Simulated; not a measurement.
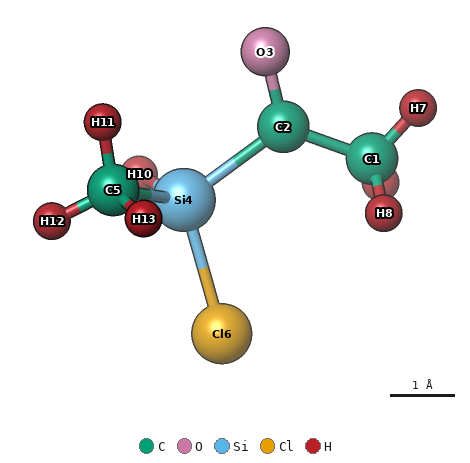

**Figure 1.** The starting structure (ball-and-stick view, seen at a tilt; atoms are numbered from 1 in the order of the input). Bond lengths as drawn: Cl–Si 2.22 Å, C–C 1.50 Å, C–H 1.10 to 1.11 Å, C–O 1.25 Å, C–Si 1.91 to 1.97 Å and H–Si 1.51 Å.

# Molecular dynamics of C3H7ClOSi (part 1 of 6)

System: C3H7ClOSi, SMILES CC(=O)[SiH](C)Cl.
Method: RKS PBE/6-31G.

It belongs to a series of runs on one base structure; here: dynamics from the start. Figures and captions count atoms from 1; the log counts them from 0 in places.

Input:
```yaml
crystal:
  periodic: [false, false, false]
  atoms:
    - { symbol: C, position_ang: [-1.700265, 1.177608, 0.823266] }
    - { symbol: C, position_ang: [-0.961296, -0.10848, 0.584349] }
    - { symbol: O, position_ang: [-1.096796, -1.135966, 1.291741] }
    - { symbol: Si, position_ang: [0.306349, -0.341316, -0.902774] }
    - { symbol: C, position_ang: [1.958148, -1.013254, -0.229128] }
    - { symbol: Cl, position_ang: [0.653726, 1.577983, -1.95971] }
    - { symbol: H, position_ang: [-2.328125, 1.103963, 1.725178] }
    - { symbol: H, position_ang: [-0.987206, 2.017291, 0.920279] }
    - { symbol: H, position_ang: [-2.332408, 1.416544, -0.053471] }
    - { symbol: H, position_ang: [-0.324983, -1.269407, -1.917612] }
    - { symbol: H, position_ang: [1.738638, -1.887338, 0.407697] }
    - { symbol: H, position_ang: [2.622229, -1.32174, -1.051536] }
    - { symbol: H, position_ang: [2.47239, -0.250588, 0.37662] }
basis:
  gaussian: { orbitals: "6-31G" }
hamiltonian:
  xc: pbe
md:
  timestep: 0.5
  n_steps: 266
  ensemble: nve
  temperature: 500.0
  initial_velocities: maxwell_boltzmann
  seed: 245467
scf:
  lower_state_search: "off"
```

Hardware: 2 threads of Arm Neoverse N1, 16 GiB of memory available, shared host.

Launch command:
```bash
dft run input.yaml --threads 2 --pin off --max-ram 3072MiB --backend cpu --events-out ev --progress --plain --runs-dir out
```

Output:
```
Engine: dft, aarch64-unknown-linux-gnu
Functional definition: PBE
  parameter kappa = 0.804
  parameter beta = 0.06672455060314922
  exchange = pbe_x(kappa = kappa, mu = beta*pi^2/3)
  correlation = pbe_c(beta = beta)
these checks for a lower state are left out or cut short: stability, starts, cluster_reference, orbital_swaps, neighbouring_geometries, increment
1041 factors; integrals over basis functions are off by at most 1.6e-4 eV
mean field evaluation 1: about -25643.6131 eV, gradient 6.9e1 eV
mean field evaluation 2: about -25588.4725 eV, gradient 1.6e2 eV
mean field evaluation 4: about -25654.3640 eV, gradient 5.9e0 eV
mean field evaluation 8: about -25654.5178 eV, gradient 4.0e-1 eV
mean field evaluation 16: about -25654.5037 eV, gradient 1.3e-4 eV
mean field -25654.50371896 eV, -942.7856224248 hartree, gradient 3.6e-6 eV, S^2 0.000000; 0 other end points of the search recorded, 0 dependent functions left out
the calculation of the forces begins
reference -25654.50375016 eV, -942.7856235712 hartree; 32, 32 occupied and 44, 44 virtual orbitals, 1041 factors
md step     0: t =     0.00 fs  T =   500.0 K  F+E_penalty+E_count = -25654.50371896 eV  E_kin = 0.710930 eV  conserved = -25653.79278897 eV  (18 SCF iters)
these checks for a lower state are left out or cut short: stability, starts, cluster_reference, orbital_swaps, neighbouring_geometries, increment
1041 factors; integrals over basis functions are off by at most 1.7e-4 eV
mean field -25654.49013920 eV, -942.7851233775 hartree, gradient 2.7e-6 eV, S^2 0.000000; 0 other end points of the search recorded, 0 dependent functions left out
the calculation of the forces begins
reference -25654.49017040 eV, -942.7851245242 hartree; 32, 32 occupied and 44, 44 virtual orbitals, 1041 factors
md step     1: t =     0.50 fs  T =   490.6 K  F+E_penalty+E_count = -25654.49013920 eV  E_kin = 0.697570 eV  conserved = -25653.79256872 eV  (20 SCF iters)
[... from here on the SCF iterations and repeated set-up lines of each step are left out, up to the last step ...]
md step     2: t =     1.00 fs  T =   464.4 K  F+E_penalty+E_count = -25654.45234434 eV  E_kin = 0.660287 eV  conserved = -25653.79205690 eV  (20 SCF iters)
md step     3: t =     1.50 fs  T =   426.8 K  F+E_penalty+E_count = -25654.39826328 eV  E_kin = 0.606860 eV  conserved = -25653.79140337 eV  (21 SCF iters)
md step     4: t =     2.00 fs  T =   384.9 K  F+E_penalty+E_count = -25654.33810762 eV  E_kin = 0.547328 eV  conserved = -25653.79078006 eV  (21 SCF iters)
md step     5: t =     2.50 fs  T =   345.6 K  F+E_penalty+E_count = -25654.28167708 eV  E_kin = 0.491346 eV  conserved = -25653.79033059 eV  (21 SCF iters)
md step     6: t =     3.00 fs  T =   313.6 K  F+E_penalty+E_count = -25654.23608167 eV  E_kin = 0.445949 eV  conserved = -25653.79013299 eV  (21 SCF iters)
md step     7: t =     3.50 fs  T =   291.4 K  F+E_penalty+E_count = -25654.20449045 eV  E_kin = 0.414306 eV  conserved = -25653.79018442 eV  (21 SCF iters)
md step     8: t =     4.00 fs  T =   278.3 K  F+E_penalty+E_count = -25654.18613955 eV  E_kin = 0.395721 eV  conserved = -25653.79041852 eV  (21 SCF iters)
md step     9: t =     4.50 fs  T =   271.9 K  F+E_penalty+E_count = -25654.17735176 eV  E_kin = 0.386612 eV  conserved = -25653.79073934 eV  (21 SCF iters)
md step    10: t =     5.00 fs  T =   268.7 K  F+E_penalty+E_count = -25654.17306872 eV  E_kin = 0.382022 eV  conserved = -25653.79104690 eV  (21 SCF iters)
md step    11: t =     5.50 fs  T =   265.3 K  F+E_penalty+E_count = -25654.16848126 eV  E_kin = 0.377232 eV  conserved = -25653.79124893 eV  (21 SCF iters)
md step    12: t =     6.00 fs  T =   259.7 K  F+E_penalty+E_count = -25654.16053344 eV  E_kin = 0.369264 eV  conserved = -25653.79126983 eV  (21 SCF iters)
md step    13: t =     6.50 fs  T =   251.8 K  F+E_penalty+E_count = -25654.14910072 eV  E_kin = 0.358025 eV  conserved = -25653.79107574 eV  (21 SCF iters)
md step    14: t =     7.00 fs  T =   243.9 K  F+E_penalty+E_count = -25654.13743674 eV  E_kin = 0.346723 eV  conserved = -25653.79071368 eV  (20 SCF iters)
md step    15: t =     7.50 fs  T =   239.8 K  F+E_penalty+E_count = -25654.13133409 eV  E_kin = 0.341002 eV  conserved = -25653.79033174 eV  (20 SCF iters)
md step    16: t =     8.00 fs  T =   243.8 K  F+E_penalty+E_count = -25654.13678190 eV  E_kin = 0.346648 eV  conserved = -25653.79013358 eV  (20 SCF iters)
md step    17: t =     8.50 fs  T =   257.8 K  F+E_penalty+E_count = -25654.15685004 eV  E_kin = 0.366579 eV  conserved = -25653.79027123 eV  (20 SCF iters)
md step    18: t =     9.00 fs  T =   280.4 K  F+E_penalty+E_count = -25654.18942026 eV  E_kin = 0.398679 eV  conserved = -25653.79074152 eV  (20 SCF iters)
md step    19: t =     9.50 fs  T =   306.6 K  F+E_penalty+E_count = -25654.22725538 eV  E_kin = 0.435878 eV  conserved = -25653.79137721 eV  (20 SCF iters)
md step    20: t =    10.00 fs  T =   329.6 K  F+E_penalty+E_count = -25654.26053238 eV  E_kin = 0.468593 eV  conserved = -25653.79193968 eV  (20 SCF iters)
md step    21: t =    10.50 fs  T =   343.4 K  F+E_penalty+E_count = -25654.28048705 eV  E_kin = 0.488250 eV  conserved = -25653.79223695 eV  (20 SCF iters)
md step    22: t =    11.00 fs  T =   344.8 K  F+E_penalty+E_count = -25654.28240610 eV  E_kin = 0.490214 eV  conserved = -25653.79219222 eV  (21 SCF iters)
md step    23: t =    11.50 fs  T =   334.1 K  F+E_penalty+E_count = -25654.26687922 eV  E_kin = 0.475030 eV  conserved = -25653.79184904 eV  (21 SCF iters)
md step    24: t =    12.00 fs  T =   315.0 K  F+E_penalty+E_count = -25654.23917078 eV  E_kin = 0.447831 eV  conserved = -25653.79133939 eV  (21 SCF iters)
md step    25: t =    12.50 fs  T =   292.8 K  F+E_penalty+E_count = -25654.20719466 eV  E_kin = 0.416362 eV  conserved = -25653.79083287 eV  (22 SCF iters)
md step    26: t =    13.00 fs  T =   273.2 K  F+E_penalty+E_count = -25654.17887457 eV  E_kin = 0.388394 eV  conserved = -25653.79048086 eV  (22 SCF iters)
md step    27: t =    13.50 fs  T =   259.8 K  F+E_penalty+E_count = -25654.15976659 eV  E_kin = 0.369398 eV  conserved = -25653.79036852 eV  (22 SCF iters)
md step    28: t =    14.00 fs  T =   254.0 K  F+E_penalty+E_count = -25654.15169604 eV  E_kin = 0.361203 eV  conserved = -25653.79049267 eV  (22 SCF iters)
md step    29: t =    14.50 fs  T =   254.6 K  F+E_penalty+E_count = -25654.15274545 eV  E_kin = 0.361964 eV  conserved = -25653.79078141 eV  (22 SCF iters)
md step    30: t =    15.00 fs  T =   258.3 K  F+E_penalty+E_count = -25654.15834266 eV  E_kin = 0.367210 eV  conserved = -25653.79113270 eV  (22 SCF iters)
md step    31: t =    15.50 fs  T =   261.2 K  F+E_penalty+E_count = -25654.16285276 eV  E_kin = 0.371401 eV  conserved = -25653.79145224 eV  (22 SCF iters)
md step    32: t =    16.00 fs  T =   259.8 K  F+E_penalty+E_count = -25654.16111870 eV  E_kin = 0.369454 eV  conserved = -25653.79166491 eV  (22 SCF iters)
md step    33: t =    16.50 fs  T =   251.8 K  F+E_penalty+E_count = -25654.14972884 eV  E_kin = 0.358018 eV  conserved = -25653.79171091 eV  (22 SCF iters)
md step    34: t =    17.00 fs  T =   236.6 K  F+E_penalty+E_count = -25654.12801373 eV  E_kin = 0.336467 eV  conserved = -25653.79154658 eV  (22 SCF iters)
md step    35: t =    17.50 fs  T =   216.3 K  F+E_penalty+E_count = -25654.09871020 eV  E_kin = 0.307544 eV  conserved = -25653.79116613 eV  (22 SCF iters)
md step    36: t =    18.00 fs  T =   195.0 K  F+E_penalty+E_count = -25654.06795808 eV  E_kin = 0.277321 eV  conserved = -25653.79063721 eV  (22 SCF iters)
md step    37: t =    18.50 fs  T =   178.7 K  F+E_penalty+E_count = -25654.04414607 eV  E_kin = 0.254033 eV  conserved = -25653.79011294 eV  (22 SCF iters)
md step    38: t =    19.00 fs  T =   172.8 K  F+E_penalty+E_count = -25654.03546863 eV  E_kin = 0.245675 eV  conserved = -25653.78979335 eV  (22 SCF iters)
md step    39: t =    19.50 fs  T =   180.8 K  F+E_penalty+E_count = -25654.04685800 eV  E_kin = 0.257029 eV  conserved = -25653.78982896 eV  (22 SCF iters)
md step    40: t =    20.00 fs  T =   202.2 K  F+E_penalty+E_count = -25654.07771315 eV  E_kin = 0.287480 eV  conserved = -25653.79023268 eV  (21 SCF iters)
md step    41: t =    20.50 fs  T =   232.7 K  F+E_penalty+E_count = -25654.12172284 eV  E_kin = 0.330858 eV  conserved = -25653.79086497 eV  (21 SCF iters)
md step    42: t =    21.00 fs  T =   265.5 K  F+E_penalty+E_count = -25654.16899924 eV  E_kin = 0.377495 eV  conserved = -25653.79150386 eV  (21 SCF iters)
md step    43: t =    21.50 fs  T =   293.7 K  F+E_penalty+E_count = -25654.20948783 eV  E_kin = 0.417541 eV  conserved = -25653.79194731 eV  (21 SCF iters)
md step    44: t =    22.00 fs  T =   312.3 K  F+E_penalty+E_count = -25654.23610969 eV  E_kin = 0.444021 eV  conserved = -25653.79208882 eV  (21 SCF iters)
md step    45: t =    22.50 fs  T =   319.7 K  F+E_penalty+E_count = -25654.24646018 eV  E_kin = 0.454518 eV  conserved = -25653.79194188 eV  (21 SCF iters)
md step    46: t =    23.00 fs  T =   317.2 K  F+E_penalty+E_count = -25654.24265770 eV  E_kin = 0.451041 eV  conserved = -25653.79161668 eV  (21 SCF iters)
md step    47: t =    23.50 fs  T =   308.3 K  F+E_penalty+E_count = -25654.22967565 eV  E_kin = 0.438409 eV  conserved = -25653.79126701 eV  (21 SCF iters)
md step    48: t =    24.00 fs  T =   296.8 K  F+E_penalty+E_count = -25654.21299706 eV  E_kin = 0.421978 eV  conserved = -25653.79101917 eV  (21 SCF iters)
md step    49: t =    24.50 fs  T =   285.3 K  F+E_penalty+E_count = -25654.19663311 eV  E_kin = 0.405706 eV  conserved = -25653.79092713 eV  (21 SCF iters)
md step    50: t =    25.00 fs  T =   275.2 K  F+E_penalty+E_count = -25654.18223258 eV  E_kin = 0.391266 eV  conserved = -25653.79096701 eV  (21 SCF iters)
md step    51: t =    25.50 fs  T =   266.1 K  F+E_penalty+E_count = -25654.16937423 eV  E_kin = 0.378302 eV  conserved = -25653.79107260 eV  (21 SCF iters)
md step    52: t =    26.00 fs  T =   257.0 K  F+E_penalty+E_count = -25654.15654018 eV  E_kin = 0.365362 eV  conserved = -25653.79117858 eV  (21 SCF iters)
md step    53: t =    26.50 fs  T =   246.8 K  F+E_penalty+E_count = -25654.14213376 eV  E_kin = 0.350891 eV  conserved = -25653.79124301 eV  (22 SCF iters)
md step    54: t =    27.00 fs  T =   234.9 K  F+E_penalty+E_count = -25654.12519269 eV  E_kin = 0.333951 eV  conserved = -25653.79124197 eV  (22 SCF iters)
md step    55: t =    27.50 fs  T =   221.3 K  F+E_penalty+E_count = -25654.10582916 eV  E_kin = 0.314673 eV  conserved = -25653.79115615 eV  (21 SCF iters)
md step    56: t =    28.00 fs  T =   207.2 K  F+E_penalty+E_count = -25654.08556393 eV  E_kin = 0.294596 eV  conserved = -25653.79096840 eV  (21 SCF iters)
md step    57: t =    28.50 fs  T =   194.7 K  F+E_penalty+E_count = -25654.06755371 eV  E_kin = 0.276868 eV  conserved = -25653.79068538 eV  (21 SCF iters)
md step    58: t =    29.00 fs  T =   187.1 K  F+E_penalty+E_count = -25654.05639174 eV  E_kin = 0.266022 eV  conserved = -25653.79036971 eV  (20 SCF iters)
md step    59: t =    29.50 fs  T =   187.7 K  F+E_penalty+E_count = -25654.05704851 eV  E_kin = 0.266903 eV  conserved = -25653.79014553 eV  (20 SCF iters)
md step    60: t =    30.00 fs  T =   198.9 K  F+E_penalty+E_count = -25654.07292938 eV  E_kin = 0.282781 eV  conserved = -25653.79014887 eV  (20 SCF iters)
md step    61: t =    30.50 fs  T =   220.4 K  F+E_penalty+E_count = -25654.10382709 eV  E_kin = 0.313385 eV  conserved = -25653.79044214 eV  (20 SCF iters)
md step    62: t =    31.00 fs  T =   249.0 K  F+E_penalty+E_count = -25654.14503759 eV  E_kin = 0.354082 eV  conserved = -25653.79095603 eV  (20 SCF iters)
md step    63: t =    31.50 fs  T =   279.2 K  F+E_penalty+E_count = -25654.18844843 eV  E_kin = 0.396932 eV  conserved = -25653.79151617 eV  (20 SCF iters)
md step    64: t =    32.00 fs  T =   304.7 K  F+E_penalty+E_count = -25654.22521523 eV  E_kin = 0.433286 eV  conserved = -25653.79192925 eV  (20 SCF iters)
md step    65: t =    32.50 fs  T =   321.2 K  F+E_penalty+E_count = -25654.24873729 eV  E_kin = 0.456665 eV  conserved = -25653.79207183 eV  (20 SCF iters)
md step    66: t =    33.00 fs  T =   326.8 K  F+E_penalty+E_count = -25654.25659520 eV  E_kin = 0.464662 eV  conserved = -25653.79193281 eV  (21 SCF iters)
md step    67: t =    33.50 fs  T =   322.9 K  F+E_penalty+E_count = -25654.25075817 eV  E_kin = 0.459152 eV  conserved = -25653.79160581 eV  (21 SCF iters)
md step    68: t =    34.00 fs  T =   312.9 K  F+E_penalty+E_count = -25654.23617837 eV  E_kin = 0.444941 eV  conserved = -25653.79123745 eV  (21 SCF iters)
md step    69: t =    34.50 fs  T =   300.7 K  F+E_penalty+E_count = -25654.21856635 eV  E_kin = 0.427613 eV  conserved = -25653.79095302 eV  (21 SCF iters)
md step    70: t =    35.00 fs  T =   289.5 K  F+E_penalty+E_count = -25654.20243749 eV  E_kin = 0.411629 eV  conserved = -25653.79080827 eV  (21 SCF iters)
md step    71: t =    35.50 fs  T =   280.9 K  F+E_penalty+E_count = -25654.19019756 eV  E_kin = 0.399412 eV  conserved = -25653.79078509 eV  (21 SCF iters)
md step    72: t =    36.00 fs  T =   275.3 K  F+E_penalty+E_count = -25654.18232645 eV  E_kin = 0.391493 eV  conserved = -25653.79083392 eV  (21 SCF iters)
md step    73: t =    36.50 fs  T =   272.3 K  F+E_penalty+E_count = -25654.17808434 eV  E_kin = 0.387168 eV  conserved = -25653.79091619 eV  (22 SCF iters)
md step    74: t =    37.00 fs  T =   270.8 K  F+E_penalty+E_count = -25654.17611503 eV  E_kin = 0.385097 eV  conserved = -25653.79101812 eV  (22 SCF iters)
md step    75: t =    37.50 fs  T =   269.8 K  F+E_penalty+E_count = -25654.17471698 eV  E_kin = 0.383580 eV  conserved = -25653.79113694 eV  (22 SCF iters)
md step    76: t =    38.00 fs  T =   267.8 K  F+E_penalty+E_count = -25654.17196970 eV  E_kin = 0.380713 eV  conserved = -25653.79125653 eV  (22 SCF iters)
md step    77: t =    38.50 fs  T =   263.5 K  F+E_penalty+E_count = -25654.16603876 eV  E_kin = 0.374701 eV  conserved = -25653.79133772 eV  (22 SCF iters)
md step    78: t =    39.00 fs  T =   256.3 K  F+E_penalty+E_count = -25654.15578889 eV  E_kin = 0.364457 eV  conserved = -25653.79133145 eV  (22 SCF iters)
md step    79: t =    39.50 fs  T =   246.4 K  F+E_penalty+E_count = -25654.14149825 eV  E_kin = 0.350285 eV  conserved = -25653.79121312 eV  (22 SCF iters)
md step    80: t =    40.00 fs  T =   235.0 K  F+E_penalty+E_count = -25654.12518914 eV  E_kin = 0.334179 eV  conserved = -25653.79100975 eV  (22 SCF iters)
md step    81: t =    40.50 fs  T =   224.6 K  F+E_penalty+E_count = -25654.11015081 eV  E_kin = 0.319345 eV  conserved = -25653.79080562 eV  (22 SCF iters)
md step    82: t =    41.00 fs  T =   217.3 K  F+E_penalty+E_count = -25654.09964379 eV  E_kin = 0.308944 eV  conserved = -25653.79069936 eV  (20 SCF iters)
md step    83: t =    41.50 fs  T =   214.3 K  F+E_penalty+E_count = -25654.09541204 eV  E_kin = 0.304669 eV  conserved = -25653.79074271 eV  (20 SCF iters)
md step    84: t =    42.00 fs  T =   215.2 K  F+E_penalty+E_count = -25654.09690595 eV  E_kin = 0.306001 eV  conserved = -25653.79090464 eV  (20 SCF iters)
md step    85: t =    42.50 fs  T =   218.5 K  F+E_penalty+E_count = -25654.10174528 eV  E_kin = 0.310657 eV  conserved = -25653.79108875 eV  (20 SCF iters)
md step    86: t =    43.00 fs  T =   222.2 K  F+E_penalty+E_count = -25654.10716116 eV  E_kin = 0.315968 eV  conserved = -25653.79119307 eV  (20 SCF iters)
md step    87: t =    43.50 fs  T =   225.3 K  F+E_penalty+E_count = -25654.11153639 eV  E_kin = 0.320367 eV  conserved = -25653.79116973 eV  (21 SCF iters)
md step    88: t =    44.00 fs  T =   227.9 K  F+E_penalty+E_count = -25654.11512870 eV  E_kin = 0.324073 eV  conserved = -25653.79105536 eV  (21 SCF iters)
md step    89: t =    44.50 fs  T =   231.1 K  F+E_penalty+E_count = -25654.11954520 eV  E_kin = 0.328599 eV  conserved = -25653.79094663 eV  (21 SCF iters)
md step    90: t =    45.00 fs  T =   235.9 K  F+E_penalty+E_count = -25654.12631587 eV  E_kin = 0.335379 eV  conserved = -25653.79093681 eV  (22 SCF iters)
md step    91: t =    45.50 fs  T =   242.3 K  F+E_penalty+E_count = -25654.13550588 eV  E_kin = 0.344452 eV  conserved = -25653.79105342 eV  (22 SCF iters)
md step    92: t =    46.00 fs  T =   249.0 K  F+E_penalty+E_count = -25654.14528725 eV  E_kin = 0.354044 eV  conserved = -25653.79124360 eV  (22 SCF iters)
md step    93: t =    46.50 fs  T =   254.1 K  F+E_penalty+E_count = -25654.15268706 eV  E_kin = 0.361269 eV  conserved = -25653.79141839 eV  (22 SCF iters)
md step    94: t =    47.00 fs  T =   255.6 K  F+E_penalty+E_count = -25654.15489550 eV  E_kin = 0.363382 eV  conserved = -25653.79151305 eV  (22 SCF iters)
md step    95: t =    47.50 fs  T =   252.3 K  F+E_penalty+E_count = -25654.15026124 eV  E_kin = 0.358745 eV  conserved = -25653.79151618 eV  (22 SCF iters)
md step    96: t =    48.00 fs  T =   244.1 K  F+E_penalty+E_count = -25654.13852301 eV  E_kin = 0.347066 eV  conserved = -25653.79145692 eV  (21 SCF iters)
md step    97: t =    48.50 fs  T =   231.4 K  F+E_penalty+E_count = -25654.12043946 eV  E_kin = 0.329069 eV  conserved = -25653.79137006 eV  (22 SCF iters)
md step    98: t =    49.00 fs  T =   215.2 K  F+E_penalty+E_count = -25654.09730864 eV  E_kin = 0.306041 eV  conserved = -25653.79126753 eV  (22 SCF iters)
md step    99: t =    49.50 fs  T =   196.7 K  F+E_penalty+E_count = -25654.07078666 eV  E_kin = 0.279650 eV  conserved = -25653.79113691 eV  (22 SCF iters)
```

The PBE/6-31G dynamics run behind this (13 atoms in its input) took 14 min of wall time on 2 threads of Arm Neoverse N1. The machine was shared, so the time is rough. The program was a development build.
